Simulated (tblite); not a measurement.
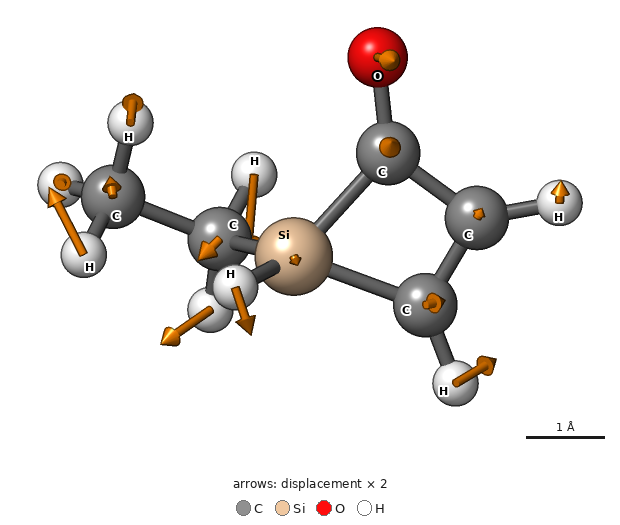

This is a relaxation of C5H8OSi. The starting structure is drawn; orange arrows show the displacements, magnified 2 times. The two geometries are superimposed by the best rigid fit.

A ball-and-stick model, seen at a tilt.

Method: GFN2-xTB geometry optimisation, gas phase in tblite 0.8.0. 

Describe the change and its energy.

Over 105 geometry steps the energy falls by 78.4 kJ/mol. The largest move after the best rigid fit is that of an H atom, 0.54 Å. Largest moves by element: H 0.54 Å, O 0.43 Å, C 0.25 Å, Si 0.07 Å. Among the contacts that change: C–Si 1.822 → 1.955 Å, C–Si 1.817 → 1.906 Å, C–O 1.263 → 1.205 Å, C–C 1.428 → 1.478 Å. Bond angles that change, for instance: C–Si–C 110.9° → 119.1°, Si–C–O 131.8° → 139.1°, C–C–Si 105.0° → 112.3°. Among other motions, torsion angles change about C–Si by about 25°.

Cost: the GFN2-xTB geometry optimisation behind this (15 atoms in its input) needed 0.54 s (wall time) on one thread of Arm Neoverse V2, with a peak memory of 0.18 GiB. The host was shared with other jobs.
